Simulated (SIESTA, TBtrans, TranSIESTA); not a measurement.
# Transport through 4 layers of LiF(001) between Al(100) leads (relaxed at zero bias, lead layers held), part 2 of 4

A study of how the conductance of 4 layers of LiF(001) between Al(100) leads (relaxed at zero bias, lead layers held) changes with the level of theory. The current runs along the third cell vector; the first and last atoms are layers of the leads.

SIESTA 5.4.2, TranSIESTA 5.4.2 and TBtrans 5.4.2; PBE, numerical atomic orbitals (DZP), PseudoDojo norm-conserving files converted to PSML; other levels are named step by step (the session's first sound run).

So far. Step 2 (Relaxing the channel): The path lists 4 of the run's 5 geometries; the energy of the last one is missing from the table. From the first geometry to the last the energy changes by -0.0210 eV. Step 3 (The electrode): SIESTA lists orbital radii in bohr. The longest on the lead's atoms, 7.97 bohr, is 4.22 Å, so two such orbitals overlap up to 8.43 Å; the nearest atoms of layers two apart are 10.30 Å apart.

### 4. Self-consistent junction, 0 V

This step: PBE, numerical atomic orbitals (DZP), PseudoDojo norm-conserving files converted to PSML; open system by non-equilibrium Green functions (TranSIESTA 5.4.2).

System of this step: 4 layers of LiF(001) between Al(100) leads as built, then relaxed. The cell holds 20 atoms: 12 Al, 4 F and 4 Li. Its edges and angles: a = 2.857 Å, b = 2.857 Å, c = 33.510 Å, α = 90.0°, β = 90.0°, γ = 90.0°. Regions: left electrode layer, 4 atoms (4 Al); scattering region, 12 atoms (4 Al, 4 F and 4 Li); right electrode layer, 4 atoms (4 Al). The structure's axis is c.

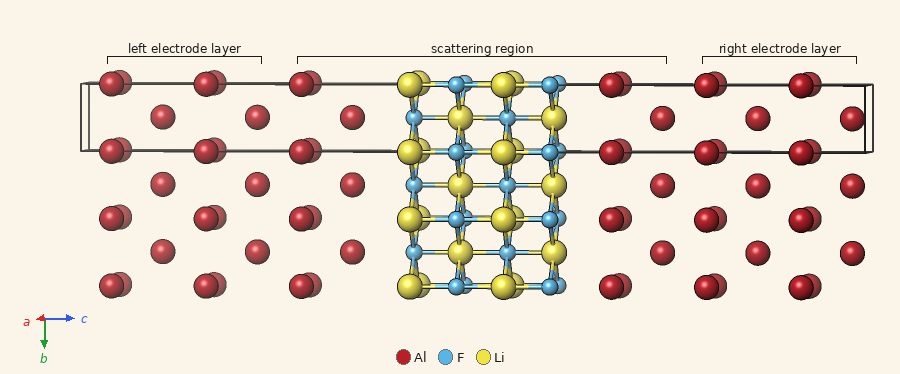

The cell of this step (aluminium red, fluorine blue, lithium yellow). 1×3×1 cells are drawn. Some periodic images of atoms are drawn too.

Now the junction itself. A periodic cycle gives a start, then the density is found from Green functions with open boundaries, summed on a complex contour that starts below the deepest valence shell.

DEV.fdf

```
SystemLabel DEV
NumberOfAtoms 20
NumberOfSpecies 3
%block ChemicalSpeciesLabel
  1 13 Al
  2 9 F
  3 3 Li
%endblock ChemicalSpeciesLabel
LatticeConstant 1.0 Ang
%block LatticeVectors
  2.856711 0.000000 0.000000
  0.000000 2.856711 0.000000
  0.000000 0.000000 33.510000
%endblock LatticeVectors
AtomicCoordinatesFormat Ang
%block AtomicCoordinatesAndAtomicSpecies
  0.000000 0.000000 1.010000 1
  1.428356 1.428356 3.030000 1
  0.000000 0.000000 5.050000 1
  1.428356 1.428356 7.070000 1
  0.000000 0.000000 9.121324 1
  1.428356 1.428356 11.134534 1
  1.428356 1.428356 13.773553 2
  0.000000 0.000000 13.758310 3
  0.000000 0.000000 15.745532 2
  1.428356 1.428356 15.748844 3
  1.428356 1.428356 17.764474 2
  0.000000 0.000000 17.761150 3
  0.000000 0.000000 19.736446 2
  1.428355 1.428355 19.751687 3
  0.000000 0.000000 22.375445 1
  1.428356 1.428356 24.388643 1
  0.000000 0.000000 26.440000 1
  1.428356 1.428356 28.460000 1
  0.000000 0.000000 30.480000 1
  1.428356 1.428356 32.500000 1
%endblock AtomicCoordinatesAndAtomicSpecies
XC.Functional GGA
XC.Authors PBE
PAO.BasisSize DZP
PAO.EnergyShift 0.01 Ry
PAO.SplitNorm 0.15
Mesh.Cutoff 300 Ry
ElectronicTemperature 300 K
Spin non-polarized
MaxSCFIterations 200
SCF.MustConverge true
SCF.DM.Tolerance 0.002
SCF.H.Tolerance 0.03 eV
TS.SCF.DM.Tolerance 0.0001
TS.SCF.H.Tolerance 2.205e-04 Ry
SCF.Mixer.Method Pulay
SCF.Mixer.Weight 0.05
SCF.Mixer.History 10
WriteMullikenPop 1
PAO.Polarization.NonPerturbative true
%block kgrid.MonkhorstPack
  10 0 0 0.0
  0 10 0 0.0
  0 0 2 0.0
%endblock kgrid.MonkhorstPack
%block TS.Elecs
  Left
  Right
%endblock TS.Elecs
%block TS.Elec.Left
  HS ELEC.TSHS
  DM-init bulk
  chemical-potential Left
  semi-inf-direction -A3
  electrode-position 1
  bulk true
  Eta 0.0001 eV
  Out-of-core true
  tbt.Out-of-core false
%endblock TS.Elec.Left
%block TS.Elec.Right
  HS ELEC.TSHS
  DM-init bulk
  chemical-potential Right
  semi-inf-direction +A3
  electrode-position end -1
  bulk true
  Eta 0.0001 eV
  Out-of-core true
  tbt.Out-of-core false
%endblock TS.Elec.Right
%block TS.ChemPots
  Left
  Right
%endblock TS.ChemPots
%block TS.ChemPot.Left
  mu V/2
  contour.eq
    begin
      C-Left
      T-Left
    end
%endblock TS.ChemPot.Left
%block TS.Contour.C-Left
  part circle
  from -70.0 eV + V/2 to -10 kT + V/2
  points 40
  method g-legendre
%endblock TS.Contour.C-Left
%block TS.Contour.T-Left
  part tail
  from prev to inf
  points 10
  method g-fermi
%endblock TS.Contour.T-Left
%block TS.ChemPot.Right
  mu -V/2
  contour.eq
    begin
      C-Right
      T-Right
    end
%endblock TS.ChemPot.Right
%block TS.Contour.C-Right
  part circle
  from -70.0 eV - V/2 to -10 kT - V/2
  points 40
  method g-legendre
%endblock TS.Contour.C-Right
%block TS.Contour.T-Right
  part tail
  from prev to inf
  points 10
  method g-fermi
%endblock TS.Contour.T-Right
TS.Elecs.Neglect.Principal true
TS.Contours.Eq.Pole 2.5 eV
%block TS.Contours.nEq
  neq
%endblock TS.Contours.nEq
%block TS.Contour.nEq.neq
  part line
  from -|V|/2 - 5 kT to |V|/2 + 5 kT
  delta 0.02 eV
  method mid-rule
%endblock TS.Contour.nEq.neq
Diag.ParallelOverK true
SaveElectrostaticPotential true
DM.UseSaveDM true
SolutionMethod transiesta
TS.Voltage 0 eV
TS.SCF.dQ.Converge false
TS.Contours.nEq.Eta 0.005 eV
```

The run is started by

```
OMP_NUM_THREADS=1 mpirun -n 4 siesta DEV.fdf > dzp.scf0.out
```

Log:

```text
[set-up: chosen lines alone; mixer, timer, moment and ruler lines and repeats of a warning are left out throughout]
                           *  WELCOME TO SIESTA  *
reinit: Reading from file DEV.fdf
reinit: System Label: DEV
Semicore shell(s) with  2 electrons included in the valence for Li
# WARNING: This information might be incomplete!
siesta: System type = bulk
initatomlists: Number of atoms, orbitals, and projectors:     20   232   300
redata: Spin configuration                          = none
redata: Mesh Cutoff                                 =   300.0000 Ry
redata: Max. number of SCF Iter                     =      200
Total number of electrons:    76.000000
siesta: k-grid: Number of k-points = 116
Electrode: Left has very few k-points in the semi-infinite direction, at least 20 is recommended.
ts: Voltage                                         =    0.0000 Volts
ts: Electronic temperature                          =  300.000000 K
ts: Solution method                                 =    BTD
ts:           >> Electrodes <<
ts: >> Left
ts:   Semi-infinite direction for electrode         = negative wrt. E3
ts:   Chemical shift                                =    0.000000 eV
ts:   Electronic temperature                        =  300.000000 K
ts:   Bulk H, S in electrode region                 =    T
ts: >> Right
ts:   Semi-infinite direction for electrode         = positive wrt. E3
ts:   Chemical shift                                =    0.000000 eV
ts:   Electronic temperature                        =  300.000000 K
ts:   Bulk H, S in electrode region                 =    T
ts:            >> Residual contour <<
ts:    Number of poles                              =   16
ts:          >> Equilibrium contour <<
 Left principal cell is perfect!
 Right principal cell is perfect!
Attempting to read DM, EDM from TSDE file... Failed...
Attempting to read DM from file... Failed...
transiesta: Initialization run using siesta
InitMesh: MESH = 30 x 30 x 360 = 324000
InitMesh: Mesh cutoff (required, used) =   300.000   304.798 Ry
[...]
iscf     Eharris(eV)        E_KS(eV)     FreeEng(eV)     dDmax    Ef(eV) dHmax(eV)
   scf:    1    -4183.962448    -4229.786054    -4229.799870  1.281878 -4.552483 31.411722
   scf:    2    -4192.424815    -4221.739039    -4221.748223  0.052850 -4.260323 48.829124
   scf:    3    -4229.644640    -4232.611017    -4232.623352  0.034607 -4.608126 15.352073
   scf:    4    -4232.583544    -4232.657641    -4232.670470  0.010604 -4.606643 17.072599
   scf:    5    -4233.742742    -4233.499494    -4233.512274  0.024940 -4.542386  2.294205
   scf:    6    -4233.462216    -4233.526182    -4233.538801  0.012079 -4.606899  2.564445
   scf:    7    -4233.608629    -4233.600885    -4233.613341  0.008037 -4.647842  0.596184
   scf:    8    -4233.489199    -4233.583592    -4233.596433  0.013107 -4.663899  1.600896
   scf:    9    -4233.631613    -4233.611353    -4233.624079  0.002263 -4.667353  0.780590
   scf:   10    -4233.601882    -4233.609962    -4233.622673  0.002532 -4.673925  1.480825
   scf:   11    -4233.625329    -4233.620030    -4233.632655  0.009554 -4.713310  1.371958
   scf:   12    -4233.623470    -4233.627380    -4233.639905  0.005070 -4.730837  0.268663
   scf:   13    -4233.627207    -4233.628145    -4233.640719  0.004041 -4.740978  0.384795
   scf:   14    -4233.628913    -4233.628778    -4233.641332  0.002142 -4.749640  0.041597
   scf:   15    -4233.628796    -4233.628787    -4233.641341  0.000144 -4.750103  0.036770
   scf:   16    -4233.628837    -4233.628817    -4233.641370  0.000721 -4.752188  0.014861
SCF Convergence by DM+H criterion
max |DM_out - DM_in|         :     0.0007210522
max |H_out - H_in|      (eV) :     0.0148614577
SCF cycle converged after 16 iterations
[...]
*  WELCOME TO TRANSIESTA  *
[...]
transiesta: Initializing bulk DM in electrodes.
[...]
transiesta: Charge distribution, target =     76.00000
Total charge                  [Q]  :     75.97889
Device                        [D]  :     51.18990
Left                          [E1] :    10.99007
Left                 / device [C1] :     0.89947
Right                         [E2] :    10.99007
Right                / device [C2] :     0.89945
Other                         [O]  :      1.00993
Excess charge                [dQ]  : -2.11143E-02
ts-q:         D        E1        C1        E2        C2         dQ
ts-q:    50.961    10.990     0.644    10.990     0.621 -0.784E+00
[...]
iscf     Eharris(eV)        E_KS(eV)     FreeEng(eV)     dDmax    Ef(eV) dHmax(eV)
ts-scf:    1    -4462.255632    -4480.371719    -4480.371719  0.149314 -4.752188 12.782239
ts-q:    54.006    10.990     1.485    10.990     1.486  0.397E+01
ts-scf:    2    -4270.033547    -4455.237767    -4455.237767  2.701050 -4.752188 60.308235
ts-q:    52.139    10.990     1.434    10.990     1.396  0.196E+01
ts-scf:    3    -4526.627691    -4495.563947    -4495.563947  2.637075 -4.752188 33.703244
ts-q:    51.829    10.990     1.242    10.990     1.418  0.148E+01
[... further lines left out ...]
ts-q:    51.083    10.990     1.031    10.990     0.966  0.695E-01
ts-scf:   14    -4496.357726    -4493.827993    -4493.827993  0.056397 -4.752188  4.258102
ts-q:    51.085    10.990     0.998    10.990     0.981  0.547E-01
ts-scf:   15    -4493.660979    -4493.774299    -4493.774299  0.013559 -4.752188  1.774535
ts-q:    51.074    10.990     0.978    10.990     0.977  0.188E-01
ts-scf:   16    -4492.993196    -4493.383158    -4493.383158  0.007363 -4.752188  0.297180
ts-q:    51.084    10.990     0.999    10.990     0.987  0.595E-01
ts-scf:   17    -4494.260977    -4493.842598    -4493.842598  0.006339 -4.752188  1.499842
ts-q:    51.057    10.990     0.935    10.990     0.959 -0.587E-01
ts-scf:   18    -4490.920985    -4492.424805    -4492.424805  0.017489 -4.752188  2.110219
ts-q:    51.070    10.990     0.972    10.990     0.972  0.423E-02
ts-scf:   19    -4493.923910    -4493.212073    -4493.212073  0.010851 -4.752188  0.097026
ts-q:    51.068    10.990     0.968    10.990     0.969 -0.412E-02
ts-scf:   20    -4493.018222    -4493.113373    -4493.113373  0.001175 -4.752188  0.102674
ts-q:    51.069    10.990     0.970    10.990     0.970 -0.210E-03
ts-scf:   21    -4493.203210    -4493.159335    -4493.159335  0.000604 -4.752188  0.029589
ts-q:    51.069    10.990     0.970    10.990     0.970 -0.633E-03
ts-scf:   22    -4493.150430    -4493.154784    -4493.154784  0.000184 -4.752188  0.006845
ts-q:    51.069    10.990     0.970    10.990     0.970 -0.582E-03
ts-scf:   23    -4493.155908    -4493.155359    -4493.155359  0.000018 -4.752188  0.004778
ts-q:    51.069    10.990     0.970    10.990     0.970 -0.169E-03
ts-scf:   24    -4493.164708    -4493.160137    -4493.160137  0.000085 -4.752188  0.012236
ts-q:    51.069    10.990     0.970    10.990     0.970 -0.440E-03
ts-scf:   25    -4493.153989    -4493.156997    -4493.156997  0.000051 -4.752188  0.000383
SCF Convergence by DM+H criterion
max |DM_out - DM_in|         :     0.0000508980
max |H_out - H_in|      (eV) :     0.0003828282
     Q(TS) - Q(dev)          :    -0.0004400011
SCF cycle converged after 25 iterations
[...]
siesta: E_KS(eV) =            -4233.2193
[...]
Max    0.325012    constrained
[...]
Max    0.108831    constrained
[...]
transiesta: Charge distribution, target =     76.00000
Total charge                  [Q]  :     75.99956
Device                        [D]  :     51.06921
Left                          [E1] :    10.99007
Left                 / device [C1] :     0.97012
Right                         [E2] :    10.99007
Right                / device [C2] :     0.97016
Other                         [O]  :      1.00993
Excess charge                [dQ]  : -4.40001E-04
[...]
siesta: Final energy (eV):
siesta:  Band Struct. =   -1227.467447
siesta:       Kinetic =    2621.431866
siesta:       Hartree =   14432.172661
siesta:         Edftu =       0.000000
siesta:       Eso     =       0.000000
siesta:    Ext. field =       0.000000
siesta:         Exch. =   -1050.581279
siesta:         Corr. =     -95.026418
siesta:     Bulk bias =       0.000000
siesta:   Exch.-corr. =   -1145.607697
siesta:  Ion-electron =  -31440.733474
siesta:       Ion-ion =   11299.517354
siesta:       Ekinion =       0.000000
siesta: D3 dispersion =       0.000000
siesta:         Total =   -4233.219290
ts:         E-dN  =       0.000000
ts:     Band Stru =   -1014.746846
ts:       Kinetic =    2444.242189
ts:      Ion-elec =  -31523.481504
ts:         Total =   -4493.156997
siesta:         Fermi =      -4.752188
siesta: Atomic forces (eV/Ang):
siesta:      1    0.000001    0.000001    0.000132
siesta:      2   -0.000008   -0.000008    0.013678
siesta:      3    0.000002   -0.000000   -0.060242
siesta:      4   -0.000002   -0.000001   -0.324845
siesta:      5    0.000001    0.000003    0.051496
siesta:      6   -0.000000   -0.000003    0.108528
siesta:      7   -0.000002    0.000000   -0.045610
siesta:      8    0.000001    0.000000    0.074426
siesta:      9    0.000001    0.000002    0.081818
siesta:     10   -0.000001   -0.000002    0.045786
siesta:     11   -0.000002   -0.000002   -0.081929
siesta:     12    0.000000   -0.000000   -0.045706
siesta:     13   -0.000000    0.000002    0.045571
siesta:     14    0.000001    0.000001   -0.074406
siesta:     15    0.000001   -0.000001   -0.108831
siesta:     16   -0.000001    0.000002   -0.051714
siesta:     17   -0.000000    0.000001    0.325012
siesta:     18    0.000000   -0.000002    0.060315
siesta:     19    0.000001    0.000001   -0.013532
siesta:     20   -0.000001   -0.000001    0.000021
siesta: ----------------------------------------
siesta:    Tot   -0.000008   -0.000008   -0.000032
[...]
WARNING: BASIS_ENTHALPY and BASIS_HARRIS_ENTHALPY files are deprecated. They will be removed in future releases.
[...]
Mulliken Atomic Populations:
Atom #   charge [q] valence [e]  Species
     1     0.000000    3.000000  Al
     2    -0.000393    3.000393  Al
     3     0.008740    2.991260  Al
     4     0.011559    2.988441  Al
     5    -0.038498    3.038498  Al
     6     0.079943    2.920057  Al
     7    -0.336056    7.336056  F
     8     0.286201    2.713799  Li
     9    -0.395257    7.395257  F
    10     0.383982    2.616018  Li
    11    -0.395257    7.395257  F
    12     0.383983    2.616017  Li
    13    -0.336054    7.336054  F
    14     0.286200    2.713800  Li
    15     0.079955    2.920045  Al
    16    -0.038496    3.038496  Al
    17     0.011536    2.988464  Al
    18     0.008744    2.991256  Al
    19    -0.000393    3.000393  Al
    20    -0.000000    3.000000  Al
--------------------
 Total     0.000440
[...]
Job completed
Job completed
```

Run time: 4.1 min. Hardware: 4 MPI ranks of Arm Neoverse V1, shared host; peak memory 1.2 GiB.

Numbers from this step:

```
orbitals                         : 232
excess charge of the open region : -4.40e-4 e
```

The potential energy less E_F, planar mean oscillates, so the rows of the table below give means over windows of 2.05 Å about each position, cut where the curve ends. Its first 14 maxima inside the range that stand out by 2 % of the span (Å: eV): 2.0: -2.25, 4.0: -2.26, 6.1: -2.23, 8.0: -2.27, 10.1: -2.33, 12.7: 1.55, 14.7: 0.984, 16.8: 1.06, 18.7: 0.998, 20.9: 1.52, 23.4: -2.33, 25.4: -2.15, 27.5: -2.23, 29.5: -2.26. Its first 14 minima: 1.0: -12.7, 3.0: -12.7, 5.0: -12.7, 7.1: -12.7, 9.1: -12.7, 11.2: -12.4, 13.8: -12.8, 15.7: -12.7, 17.8: -12.7, 19.8: -12.1, 22.3: -12.4, 24.4: -12.7, 26.5: -12.5, 28.5: -12.7.

Electrostatic, planar mean. The potential energy less E_F, planar mean by z; means over each step:

```
z (Å)  potential energy less E_F, planar mean (eV)
 1.02                                        -7.06
 3.07                                        -7.06
 5.12                                        -7.06
 7.17                                        -7.07
 9.22                                        -7.09
11.28                                        -6.45
13.32                                        -3.66
15.37                                        -3.94
17.42                                        -3.91
19.47                                        -3.93
21.52                                        -3.72
23.57                                        -7.23
25.62                                        -7.06
27.67                                        -7.17
29.72                                        -7.21
31.77                                        -7.17
```

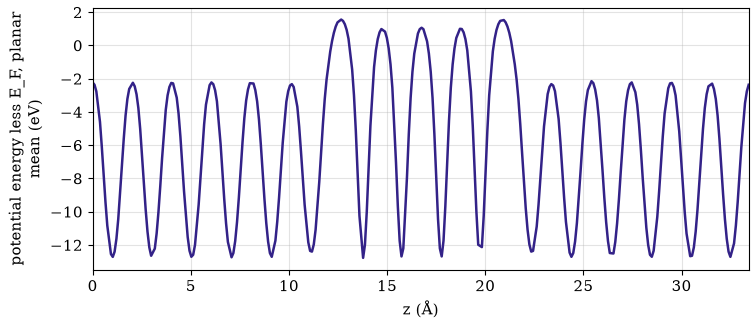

Potential energy less E_F, planar mean, plotted against z.

The open region is not held to a fixed charge; it ends 4.4e-4 electron under neutrality, which is small.

(Continued in part 3 of 4.)

[Logs are printed without paths, hosts, clocks, repeated set-up lines and the standing remarks that a program may print on its own settings, such as how far it seeks lower states.]

[Hosts, paths, dates, database ids (printed as entryN), source tags and the programs' standing remarks are cut or masked in the printed files.]

[The hand estimate by Mott's formula is printed only where it lies within 25 % of the full integral.]
